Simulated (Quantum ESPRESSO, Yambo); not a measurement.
# WS2 (2H monolayer): G0W0 with Yambo, start to end, part 2 of 3

How does a plane-wave GW calculation on WS2 (2H monolayer) run from the first input to the gap?

Quantum ESPRESSO 7.5 and Yambo 5.3.0; PBE and many-body steps on it, plane waves. Known limits of the many-body steps: not at the basis limit; no spin-orbit coupling.

So far. Step 3 (Ground state): The gap is direct, at (0.333, 0.333, 0.000).

### 4. Bands along the symmetry lines

Level of this step: DFT, PBE, plane waves, norm-conserving pseudopotentials (Quantum ESPRESSO).

The cheap functional maps the bands first; the places of the edges decide which points the dearer methods must see.

File pw.in:

```
&control
  calculation = 'bands'
  prefix = 'x'
  outdir = 'o'
  pseudo_dir = 'pseudo'
/
&system
  ibrav = 0
  nat = 3
  ntyp = 2
  ecutwfc = 62.0
  nbnd = 19
  force_symmorphic = .true.
/
&electrons
  conv_thr = 1e-9
  electron_maxstep = 80
  diago_full_acc = .true.
  diago_thr_init = 5e-6
/
ATOMIC_SPECIES
  W 183.84 W.upf
  S 32.06 S.upf
CELL_PARAMETERS angstrom
  3.1869316859 0.0000000000 0.0000000000
  -1.5934658430 2.7599638001 0.0000000000
  0.0000000000 0.0000000000 16.0000000000
ATOMIC_POSITIONS crystal
  W 0.3333333333 0.6666666667 0.5000000000
  S 0.6666666667 0.3333333333 0.5982131477
  S 0.6666666667 0.3333333333 0.4017868523
K_POINTS crystal
  25
  0.00000000 0.00000000 0.00000000 1
  0.06250000 0.00000000 0.00000000 1
  0.12500000 0.00000000 0.00000000 1
  0.18750000 0.00000000 0.00000000 1
  0.25000000 0.00000000 0.00000000 1
  0.31250000 0.00000000 0.00000000 1
  0.37500000 0.00000000 0.00000000 1
  0.43750000 0.00000000 0.00000000 1
  0.50000000 0.00000000 0.00000000 1
  0.47916667 0.04166667 0.00000000 1
  0.45833333 0.08333333 0.00000000 1
  0.43750000 0.12500000 0.00000000 1
  0.41666666 0.16666666 0.00000000 1
  0.39583333 0.20833333 0.00000000 1
  0.37500000 0.25000000 0.00000000 1
  0.35416666 0.29166666 0.00000000 1
  0.33333333 0.33333333 0.00000000 1
  0.29166666 0.29166666 0.00000000 1
  0.25000000 0.25000000 0.00000000 1
  0.20833333 0.20833333 0.00000000 1
  0.16666666 0.16666666 0.00000000 1
  0.12500000 0.12500000 0.00000000 1
  0.08333333 0.08333333 0.00000000 1
  0.04166667 0.04166667 0.00000000 1
  0.00000000 0.00000000 0.00000000 1
```

On the command line:

```console
$ OMP_NUM_THREADS=1 mpirun -n 8 pw.x -nk 8 -in pw.in > pw.out
```

The program printed:

```text
[banner, memory and clock lines left out]
Program PWSCF v.7.5 starts

     Atomic positions and unit cell read from directory:
     o/x.save/

     Message from routine setup:
     using ibrav=0 with symmetry is DISCOURAGED, use correct ibrav instead

     G-vector sticks info

     bravais-lattice index     =            0
     lattice parameter (alat)  =       6.0224  a.u.
     unit-cell volume          =     949.7137 (a.u.)^3
     number of atoms/cell      =            3
     number of atomic types    =            2
     number of electrons       =        26.00
     number of Kohn-Sham states=           19
     kinetic-energy cutoff     =      62.0000  Ry
     charge density cutoff     =     248.0000  Ry
     Exchange-correlation= PBE
                           (   1   4   3   4   0   0   0)

     celldm(1)=   6.022428  celldm(2)=   0.000000  celldm(3)=   0.000000
     celldm(4)=   0.000000  celldm(5)=   0.000000  celldm(6)=   0.000000

     crystal axes: (cart. coord. in units of alat)
               a(1) = (   1.000000   0.000000   0.000000 )
               a(2) = (  -0.500000   0.866025   0.000000 )
               a(3) = (   0.000000   0.000000   5.020503 )

     reciprocal axes: (cart. coord. in units 2 pi/alat)
               b(1) = (  1.000000  0.577350 -0.000000 )
               b(2) = (  0.000000  1.154701  0.000000 )
               b(3) = (  0.000000 -0.000000  0.199183 )
     Pseudo is Norm-conserving + core correction, Zval = 14.0
     Generated using ONCVPSP code by D. R. Hamann
     Using radial grid of 1396 points,  8 beta functions with:
     Pseudo is Norm-conserving + core correction, Zval =  6.0
     Generated using ONCVPSP code by D. R. Hamann
     Using radial grid of 1146 points,  6 beta functions with:
     W                14.00   183.84000     W ( 1.00)
     S                 6.00    32.06000     S ( 1.00)

     12 Sym. Ops. (no inversion) found

   Cartesian axes

     site n.     atom                  positions (alat units)
         1        W      tau(   1) = (  -0.0000000   0.5773503   2.5102515  )
         2        S      tau(   2) = (   0.5000000   0.2886751   3.0033309  )
         3        S      tau(   3) = (   0.5000000   0.2886751   2.0171721  )

     number of k points=    25
                       cart. coord. in units 2pi/alat
        k(    1) = (   0.0000000   0.0000000   0.0000000), wk =   0.0800000
        k(    2) = (   0.0625000   0.0360844   0.0000000), wk =   0.0800000
        k(    3) = (   0.1250000   0.0721688   0.0000000), wk =   0.0800000
[...]
[... 13 further rows ...]
        k(   24) = (   0.0416667   0.0721688   0.0000000), wk =   0.0800000
        k(   25) = (   0.0000000   0.0000000   0.0000000), wk =   0.0800000

     Dense  grid:    62407 G-vectors     FFT dimensions: (  32,  32, 160)

     The potential is recalculated from file :
     o/x.save/charge-density

     Starting wfcs are   18 randomized atomic wfcs +    1 random wfcs

     Band Structure Calculation

     End of band structure calculation

          k = 0.0000 0.0000 0.0000 (  7833 PWs)   bands (ev):

   -73.4103 -37.6400 -37.4886 -37.4886 -14.0833 -12.4618  -5.6711  -2.1899
    -2.1899  -1.4559  -0.9676  -0.9676   0.6068   3.5180   3.5180   3.6644
     3.6644   5.5754   6.2014

          k = 0.0625 0.0361 0.0000 (  7839 PWs)   bands (ev):

   -73.4096 -37.6377 -37.5013 -37.4915 -14.0192 -12.4381  -5.5937  -2.3622
[...]
3.6407   5.7608   6.4073

          k = 0.1250 0.0722 0.0000 (  7867 PWs)   bands (ev):

[...]
3.9549   6.1011   6.4901

[...]
k = 0.0417 0.0722 0.0000 (  7841 PWs)   bands (ev):

[...]
3.6836   5.8107   6.2907

          k = 0.0000 0.0000 0.0000 (  7833 PWs)   bands (ev):

   -73.4103 -37.6400 -37.4886 -37.4886 -14.0833 -12.4618  -5.6711  -2.1899
    -2.1899  -1.4559  -0.9676  -0.9676   0.6068   3.5180   3.5180   3.6644
     3.6644   5.5754   6.2014

     XML data file, pseudopotentials, collected wavefunctions
```

Run time: 3.6 s. Hardware: 8 MPI ranks of Arm Neoverse V2, shared host; peak memory 0.6 GiB.

This step gave:

* gap: 1.811 eV
* k of the valence top: 0.3333, 0.3333, 0
* k of the conduction bottom: 0.3333, 0.3333, 0
* least direct gap: 1.811 eV

The gap is 1.811 eV, as in the run before at this level.

The electronic bands at the labelled points (eV, zero at the top of the highest filled band):

```csv
point,band 10,band 11,band 12,band 13,band 14,band 15,band 16,band 17
Γ,-2.10,-1.62,-1.62,-0.04,2.87,2.87,3.02,3.02
M,-3.39,-2.12,-1.28,-0.92,2.84,3.28,4.03,4.69
K,-3.88,-3.23,-2.37,0.00,1.81,3.33,4.01,5.49
Γ,-2.10,-1.62,-1.62,-0.04,2.87,2.87,3.02,3.02
```

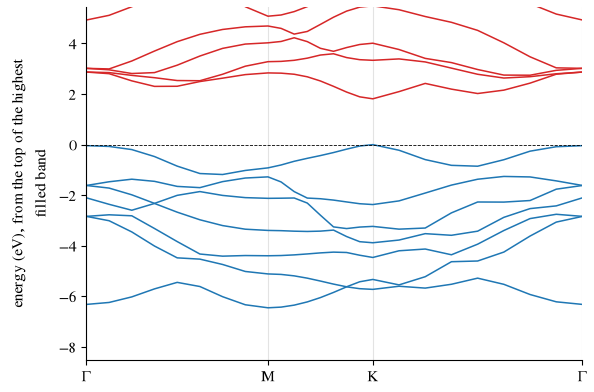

Electronic bands along the path; lines of filled and empty bands in two colours.

### 5. Empty states on the mesh, 6×6×1 mesh, 65 bands

The sums over transitions need many empty states on a uniform mesh; this step solves for them.

File pw.in:

```
&control
  calculation = 'nscf'
  prefix = 'x'
  outdir = 'o'
  pseudo_dir = 'pseudo'
/
&system
  ibrav = 0
  nat = 3
  ntyp = 2
  ecutwfc = 62.0
  nbnd = 65
  force_symmorphic = .true.
/
&electrons
  conv_thr = 1e-9
  electron_maxstep = 80
  diago_full_acc = .true.
  diago_thr_init = 5e-6
/
ATOMIC_SPECIES
  W 183.84 W.upf
  S 32.06 S.upf
CELL_PARAMETERS angstrom
  3.1869316859 0.0000000000 0.0000000000
  -1.5934658430 2.7599638001 0.0000000000
  0.0000000000 0.0000000000 16.0000000000
ATOMIC_POSITIONS crystal
  W 0.3333333333 0.6666666667 0.5000000000
  S 0.6666666667 0.3333333333 0.5982131477
  S 0.6666666667 0.3333333333 0.4017868523
K_POINTS automatic
  6 6 1 0 0 0
```

On the command line:

```console
$ OMP_NUM_THREADS=1 mpirun -n 8 pw.x -nk 4 -in pw.in > pw.out
```

The program printed:

```text
[banner, memory and clock lines left out]
Program PWSCF v.7.5 starts

     Atomic positions and unit cell read from directory:
     o/x.save/

     Message from routine setup:
     using ibrav=0 with symmetry is DISCOURAGED, use correct ibrav instead

     bravais-lattice index     =            0
     lattice parameter (alat)  =       6.0224  a.u.
     unit-cell volume          =     949.7137 (a.u.)^3
     number of atoms/cell      =            3
     number of atomic types    =            2
     number of electrons       =        26.00
     number of Kohn-Sham states=           65
     kinetic-energy cutoff     =      62.0000  Ry
     charge density cutoff     =     248.0000  Ry
     Exchange-correlation= PBE
                           (   1   4   3   4   0   0   0)

     celldm(1)=   6.022428  celldm(2)=   0.000000  celldm(3)=   0.000000
     celldm(4)=   0.000000  celldm(5)=   0.000000  celldm(6)=   0.000000

     crystal axes: (cart. coord. in units of alat)
               a(1) = (   1.000000   0.000000   0.000000 )
               a(2) = (  -0.500000   0.866025   0.000000 )
               a(3) = (   0.000000   0.000000   5.020503 )

     reciprocal axes: (cart. coord. in units 2 pi/alat)
               b(1) = (  1.000000  0.577350 -0.000000 )
               b(2) = (  0.000000  1.154701  0.000000 )
               b(3) = (  0.000000 -0.000000  0.199183 )
     Pseudo is Norm-conserving + core correction, Zval = 14.0
     Generated using ONCVPSP code by D. R. Hamann
     Using radial grid of 1396 points,  8 beta functions with:
     Pseudo is Norm-conserving + core correction, Zval =  6.0
     Generated using ONCVPSP code by D. R. Hamann
     Using radial grid of 1146 points,  6 beta functions with:
     W                14.00   183.84000     W ( 1.00)
     S                 6.00    32.06000     S ( 1.00)

     12 Sym. Ops. (no inversion) found

   Cartesian axes

     site n.     atom                  positions (alat units)
         1        W      tau(   1) = (  -0.0000000   0.5773503   2.5102515  )
         2        S      tau(   2) = (   0.5000000   0.2886751   3.0033309  )
         3        S      tau(   3) = (   0.5000000   0.2886751   2.0171721  )

     number of k points=     7
                       cart. coord. in units 2pi/alat
        k(    1) = (   0.0000000   0.0000000   0.0000000), wk =   0.0555556
        k(    2) = (   0.0000000   0.1924501   0.0000000), wk =   0.3333333
        k(    3) = (   0.0000000   0.3849002   0.0000000), wk =   0.3333333
        k(    4) = (   0.0000000  -0.5773503   0.0000000), wk =   0.1666667
        k(    5) = (   0.1666667   0.2886751   0.0000000), wk =   0.3333333
        k(    6) = (   0.1666667   0.4811252   0.0000000), wk =   0.6666667
        k(    7) = (   0.3333333   0.5773503   0.0000000), wk =   0.1111111

     Dense  grid:    62407 G-vectors     FFT dimensions: (  32,  32, 160)

     The potential is recalculated from file :
     o/x.save/charge-density

     Starting wfcs are   18 randomized atomic wfcs +   47 random wfcs

     Band Structure Calculation

     End of band structure calculation

          k = 0.0000 0.0000 0.0000 (  7833 PWs)   bands (ev):

   -73.4103 -37.6400 -37.4886 -37.4886 -14.0833 -12.4618  -5.6711  -2.1899
    -2.1899  -1.4559  -0.9676  -0.9676   0.6068   3.5180   3.5180   3.6644
     3.6644   5.5754   6.1880   6.2014   7.5642   9.2387   9.3798  10.9645
[...]
28.0017

          k = 0.0000 0.1925 0.0000 (  7875 PWs)   bands (ev):

[...]
29.6909

          k = 0.0000 0.3849 0.0000 (  7849 PWs)   bands (ev):

[...]
22.8248  23.5976  24.0345  24.1017  24.6015  24.8858  25.1696  26.0541
    26.1369  26.8727  26.9562  27.3946  27.6444  28.2501  28.9000  29.1071
    29.1360

          k = 0.0000-0.5774 0.0000 (  7782 PWs)   bands (ev):

     [... further k-points ...]

     highest occupied, lowest unoccupied level (ev):     0.6479    2.4592

     XML data file, pseudopotentials, collected wavefunctions
```

The job ended after 4.1 s (8 MPI ranks; peak memory 0.58 GiB; 32 s of CPU time).

This step gave:

| Item | Value |
| --- | --- |
| gap | 1.811 eV |
| k of the valence top | 0.3333, 0.3333, 0 |
| k of the conduction bottom | 0.3333, 0.3333, 0 |
| least direct gap | 1.811 eV |
| k points computed | 7 |
| lowest point of the top converged band, above the valence top | 27.35 eV |

On this mesh the gap is 1.811 eV.

### 6. Conversion and set-up

This step: Yambo 5.3.0; conversion and set-up on PBE, plane waves, norm-conserving pseudopotentials.

The states are converted to the many-body program's format and the q mesh is built.

On the command line:

```console
$ (cd o/x.save; p2y > p2y.log; mv SAVE ../..); yambo > setup.log
```

The program printed:

```text
 Yambo, version 5.3.0

 [02] CORE Variables Setup
 =========================

  [02.01] Unit cells
  ==================

  Cell kind             :  HCP
  Atoms in the cell     :  W  S
  number of W  atoms    :  1
  number of S  atoms    :  2

  List of atomic masses
  Mass of W     :  183.8400
  Mass of S     :  32.06000

  List of atomic coordinates    : [cc]
  W1       : -0.36411E-09   3.4771       15.118      order 1
  S1       :   3.01121   1.73853  18.08734  order 2
  S2       :   3.01121   1.73853  12.14827  order 3

  Alat factors          :   6.02243   5.21558  30.23562 [a.u.]
  Direct lattice volume :  949.7137 [a.u.]
  Direct lattice vectors:  A[ 1 ]  A[ 2 ]  A[ 3 ]
   A[ 1 ]:  1.000000  0.000000  0.000000  [iru]
   6.022428  0.000000  0.000000  [cc]
   A[ 2 ]: -0.500000  1.000000  0.000000  [iru]
  -3.011214  5.215576  0.000000  [cc]
   A[ 3 ]:  0.000000  0.000000  1.000000  [iru]
    0.00000   0.00000  30.23562  [cc]

  Recip. lattice volume :  0.261184 [a.u.]
  Recip. lattice vectors:  B[ 1 ]  B[ 2 ]  B[ 3 ]
   B[ 1 ]:  1.000000  0.500000  0.000000  [iku]
   1.043298  0.602348 -0.000000  [cc]
   B[ 2 ]:  0.000000  1.000000  0.000000  [iku]
   0.000000  1.204696  0.000000  [cc]
   B[ 3 ]:  0.000000  0.000000  1.000000  [iku]
   0.000000 -0.000000  0.207807  [cc]

  [02.02] Symmetries
  ==================

  Inversion symmetry    : yes
  Spatial inversion     : no
  Inversion index       :  13
  K-space Time-reversal : yes
  Magnetic symmetries   : no
  Time-reversal derived K-space symmetries:  13  24
  Group table correct   : yes
  Symmetries units      :  [cc]

   [S  1]:   1.0000       0.0000       0.0000      0.34444E-16   1.0000       0.0000       0.0000       0.0000       1.0000
   [S  2]:  -1.0000       0.0000       0.0000     -0.36232E-10   1.0000       0.0000       0.0000       0.0000      -1.0000
   [S  3]: -0.500000  0.866025  0.000000 -0.866025 -0.500000  0.000000  0.000000  0.000000  1.000000
[...]
[S  9]: -0.500000 -0.866025  0.000000  0.866025 -0.500000  0.000000  0.000000  0.000000 -1.000000
   [S 10]: -0.500000  0.866025  0.000000 -0.866025 -0.500000  0.000000  0.000000  0.000000 -1.000000
     [... 12 further rows ...]
   [S*23]: -0.500000 -0.866025 -0.000000 -0.866025  0.500000 -0.000000 -0.000000 -0.000000 -1.000000
   [S*24]: -0.500000  0.866025 -0.000000  0.866025  0.500000 -0.000000 -0.000000 -0.000000 -1.000000

  [02.03] Reciprocal space
  ========================

  nG shells         :  3087
  nG charge         :   62407
  nG WFs            :   9967
  nC WFs            :   7875
  G-vecs. in first 80 shells:  [ Number ]
    1   3   5   7   9  11  17  29  31
    43   55   57   69   81   83   95   97  109
   121  123  129  141  153  165  177  189  191
[...]
767   779   791   803   815   839   851   863
  ...
  Shell energy in first 80 shells:  [ mHa ]
[...]
K/Q-points units:
  rlu = crystal or reduced units; cc = cartesian coordinates; iku = interal k-units

  K [1]          [rlu]:  0.000000  0.000000  0.000000
         WF components:   7833
  K [2]          [rlu]:  0.000000  0.166667  0.000000
         WF components:   7875
  K [3]          [rlu]:  0.000000  0.333333  0.000000
         WF components:   7849
  K [4]          [rlu]:  0.000000 -0.500000  0.000000
         WF components:   7782
  K [5]          [rlu]:  0.166667  0.166667  0.000000
         WF components:   7857
  K [6]          [rlu]:  0.166667  0.333333  0.000000
         WF components:   7798
  K [7]          [rlu]:  0.333333  0.333333  0.000000
         WF components:   7764

  [02.05] Energies & Occupations
  ==============================

  [X] === General ===
  [X] Electronic Temperature                        :  0.000000  0.000000 [eV K]
  [X] Bosonic    Temperature                        :  0.000000  0.000000 [eV K]
  [X] Finite Temperature mode                       : no
  [X] El. density                                   :  0.18475E+24 [cm-3]
  [X] Fermi Level                                   :  0.647895 [eV]

  [X] === Gaps and Widths ===
  [X] Conduction Band Min                           :  1.811258 [eV]
  [X] Valence Band Max                              :  0.000000 [eV]
  [X] Filled Bands                                  :  13
  [X] Empty Bands                                   :   14   65
  [X] Direct Gap                                    :  1.811258 [eV]
  [X] Direct Gap localized at k                     :   7
  [X] Indirect Gap                                  :  1.811258 [eV]
  [X] Indirect Gap between kpts                     :   7   7
  [X] Last valence band width                       :  1.187908 [eV]
  [X] 1st conduction band width                     :  1.058884 [eV]

  E @ K [1]:  [eV]
  -74.05814 -38.28787 -38.13647 -38.13647 -14.73115 -13.10969  -6.31897  -2.83783
[...]
occ @ K [1]
[...]
E @ K [2]:  [eV]
[...]
occ @ K [2]
[...]
E @ K [3]:  [eV]
[...]
occ @ K [3]
[...]
E @ K [4]:  [eV]
[...]
occ @ K [4]
[...]
E @ K [5]:  [eV]
[...]
occ @ K [5]
[...]
E @ K [6]:  [eV]
[...]
occ @ K [6]
[...]
E @ K [7]:  [eV]
[...]
occ @ K [7]
[...]
0.000000  0.000000  0.000000  0.000000  0.000000  0.000000  0.000000  0.000000
   0.000000  0.000000  0.000000  0.000000  0.000000  0.000000  0.000000  0.000000

 [03] Transferred momenta grid and indexing
 ==========================================

 IBZ Q-points                                      :   7
 BZ  Q-points                                      :   36

 K/Q-points units:
 rlu = crystal or reduced units; cc = cartesian coordinates; iku = interal k-units

 Q [1]          [rlu]:  0.000000  0.000000  0.000000
 Q [2]          [rlu]:  0.66288E-17  0.16667       0.0000
 Q [3]          [rlu]:  0.13258E-16  0.33333       0.0000
 Q [4]          [rlu]: -0.19887E-16 -0.50000       0.0000
 Q [5]          [rlu]:  0.166667  0.166667  0.000000
 Q [6]          [rlu]:  0.166667  0.333333  0.000000
 Q [7]          [rlu]:  0.333333  0.333333  0.000000

  [03.01] X indexes
  =================

   [03.01.01] Sigma indexes
   ========================

 [06] Game Over & Game summary
```

[end of part 2 of 3]

[Paths, hosts, dates, memory and timing lines, banners, echoed tables and standing remarks are left out of the program output.]

[Logs are printed without paths, hosts, clocks, repeated set-up lines and the standing remarks that a program may print on its own settings, such as how far it seeks lower states.]

[Runs of the session that timed out or met a known fault of the program may be left out.]

[Hosts, paths, dates, database ids (printed as entryN), source tags and the programs' standing remarks are cut or masked in the printed files.]
